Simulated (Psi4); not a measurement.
# B3LYP/aug-cc-pVTZ (density fitting, sweep point 11) run of C3HN (cyanoacetylene)

Aim: the vertical electron affinity of C3HN (cyanoacetylene) at B3LYP/aug-cc-pVTZ (density fitting, sweep point 11), from 2 runs. The job is set up through a Python script.

The results are computed with Psi4 1.11.

### Step 1. The structure to begin with

C3HN: 5 atoms, total charge 0, spin state singlet. SMILES: `C#CC#N`. The coordinates come from a PBE0-D4/def2-TZVP relaxation.

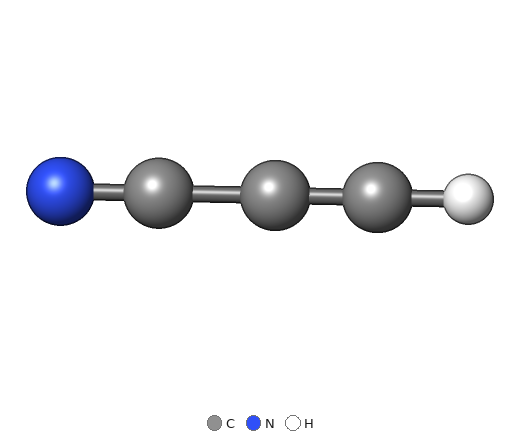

Viewed from a chosen angle; carbon grey, nitrogen blue, hydrogen white.

### Step 2. A single-point energy at B3LYP/aug-cc-pVTZ (density fitting, sweep point 11)

run.py

```python
import psi4

psi4.set_memory(1600000000)
psi4.set_num_threads(1)
psi4.core.set_output_file('psi4.out', False)

mol = psi4.geometry("""
0 1
C     -0.137800     1.253000     0.148800
C     -0.000300     0.068900     0.002100
C      0.157500    -1.280600    -0.165000
N      0.291100    -2.418400    -0.305600
H     -0.260600     2.303500     0.278300
symmetry c1
""")

options = {'puream': True, 'scf_type': 'df', 'dft_radial_points': 99, 'dft_spherical_points': 590}
psi4.set_options(options)

e_tot = psi4.energy('b3lyp/aug-cc-pVTZ')
print(f'b3lyp/aug-cc-pVTZ energy: {e_tot:.10f} Eh')
```

Launch:

```console
$ python run.py
```

psi4.out:

```text
[...]
  Running in c1 symmetry.
[...]
  Nuclear repulsion =   77.250015080974137
[...]
  Multiplicity = 1
[...]
  Nalpha       = 13
  Nbeta        = 13
[...]
    Number of basis functions: 207
[...]
   @DF-RKS iter   1:  -169.38291572492921   -6.08562e-01   3.58937e-03 ADIIS/DIIS
[...]
   @DF-RKS iter   9:  -169.63969900844072   -2.18603e-08   1.15866e-07 DIIS
[...]
    Orbital Energies [Eh]
    ---------------------
    Doubly Occupied:
       1A    -14.351761     2A    -10.250914     3A    -10.243178
       4A    -10.238708     5A     -0.941989     6A     -0.822714
       7A     -0.692228     8A     -0.569722     9A     -0.414892
      10A     -0.414892    11A     -0.397889    12A     -0.323808
      13A     -0.323808
[...]
  @DF-RKS Final Energy:  -169.63969900844072
   => Energetics <=
    Nuclear Repulsion Energy =             77.2500150809741370
    One-Electron Energy =                -380.1680133862377033
    Two-Electron Energy =                 152.2262954951013967
    DFT Exchange-Correlation Energy =     -18.9479961982785490
    Empirical Dispersion Energy =           0.0000000000000000
    VV10 Nonlocal Energy =                  0.0000000000000000
    Total Energy =                       -169.6396990084407150
[...]
 Multipole Moments:
 ------------------------------------------------------------------------------------
     Multipole            Electronic (a.u.)      Nuclear  (a.u.)        Total (a.u.)
 ------------------------------------------------------------------------------------
 L = 1.  Multiply by 2.5417464519 to convert [e a0] to [Debye]
 Dipole X            :          0.1426987           -0.3192847           -0.1765860
 Dipole Y            :         -1.2264536            2.7353105            1.5088569
 Dipole Z            :         -0.1516923            0.3381480            0.1864557
 Magnitude           :                                                    1.5305547
[...]
```

On the terminal:

```text
b3lyp/aug-cc-pVTZ energy: -169.6396990084 Eh
```

It took 34 s on 1 thread of Intel Xeon Platinum 8488C (Sapphire Rapids), shared host; peak memory 1.1 GiB.

### Step 3. The doublet anion

run.py

```python
import psi4

psi4.set_memory(1600000000)
psi4.set_num_threads(1)
psi4.set_output_file('c3hn.out', False)

mol = psi4.geometry("""
-1 2
C     -0.137800     1.253000     0.148800
C     -0.000300     0.068900     0.002100
C      0.157500    -1.280600    -0.165000
N      0.291100    -2.418400    -0.305600
H     -0.260600     2.303500     0.278300
symmetry c1
""")

psi4.set_options({
    'reference': 'uks',
    'puream': True,
    'scf_type': 'df',
    'dft_radial_points': 99,
    'dft_spherical_points': 590,
    'maxiter': 150,
})

energy_value = psi4.energy('b3lyp/aug-cc-pVTZ')
print(f'b3lyp/aug-cc-pVTZ energy: {energy_value:.10f} Eh')
```

Launch:

```console
$ python run.py
```

c3hn.out:

```text
[...]
  Running in c1 symmetry.
[...]
  Nuclear repulsion =   77.250015080974137
[...]
  Multiplicity = 2
[...]
  Nalpha       = 14
  Nbeta        = 13
[...]
    Number of basis functions: 207
[...]
   @DF-UKS iter   1:  -169.14877896665348   -3.74425e-01   4.60383e-03 DIIS/ADIIS
[...]
   @DF-UKS iter  16:  -169.63501367178065   -4.79096e-07   3.70096e-07 DIIS
[...]
   @S^2 Observed:                7.513684662E-01
[...]
    Orbital Energies [Eh]
    ---------------------
    Alpha Occupied:
       1A    -14.177041     2A    -10.081911     3A    -10.063197
       4A    -10.056552     5A     -0.777310     6A     -0.649819
       7A     -0.519595     8A     -0.393932     9A     -0.254680
      10A     -0.250048    11A     -0.241531    12A     -0.162176
      13A     -0.156594    14A      0.052018
    Alpha Virtual:
      15A      0.076460    16A      0.092684    17A      0.116523
      18A      0.135927    19A      0.136550    20A      0.136959
      21A      0.163983    22A      0.165473    23A      0.170035
      24A      0.182412    25A      0.207770    26A      0.208202
[...]
  @DF-UKS Final Energy:  -169.63501367178065
   => Energetics <=
    Nuclear Repulsion Energy =             77.2500150809741370
    One-Electron Energy =                -384.5765980816762521
    Two-Electron Energy =                 156.7759669787861583
    DFT Exchange-Correlation Energy =     -19.0843976498647123
    Empirical Dispersion Energy =           0.0000000000000000
    VV10 Nonlocal Energy =                  0.0000000000000000
    Total Energy =                       -169.6350136717806549
[...]
 Multipole Moments:
 ------------------------------------------------------------------------------------
     Multipole            Electronic (a.u.)      Nuclear  (a.u.)        Total (a.u.)
 ------------------------------------------------------------------------------------
 L = 1.  Multiply by 2.5417464519 to convert [e a0] to [Debye]
 Dipole X            :          0.0708626           -0.3192847           -0.2484221
 Dipole Y            :         -5.7298071            2.7353105           -2.9944966
 Dipole Z            :         -1.2552525            0.3381480           -0.9171046
 Magnitude           :                                                    3.1416245
[...]
```

The script printed:

```text
b3lyp/aug-cc-pVTZ energy: -169.6350136718 Eh
```

It took 91 s on 1 thread of Intel Xeon Platinum 8488C (Sapphire Rapids), shared host; peak memory 1.1 GiB.

### Step 4. What came out

Level: B3LYP/aug-cc-pVTZ (density fitting, sweep point 11).

| quantity | value |
| --- | --- |
| singlet C3HN: total energy | -169.63970 Eh |
| singlet C3HN: dipole moment | 3.89 D |
| singlet C3HN: HOMO energy | -8.81 eV |
| singlet C3HN: LUMO energy | -1.89 eV |
| singlet C3HN: HOMO–LUMO gap | 6.92 eV |
| doublet anion: total energy | -169.63501 Eh |
| doublet anion: HOMO energy (highest over α and β) | 1.42 eV |
| doublet anion: LUMO energy (lowest over α and β) | 2.08 eV |
| doublet anion: ⟨S²⟩ | 0.751 |
| vertical electron affinity (to the doublet anion) | -0.127 eV |

In words: The anion lies 0.13 eV (12.3 kJ/mol) above the neutral: the electron isn't bound at this level, and such a value depends on the basis. The HOMO (doublet anion) lies at positive energy, 1.42 eV; only total energies tell whether the electron is bound.
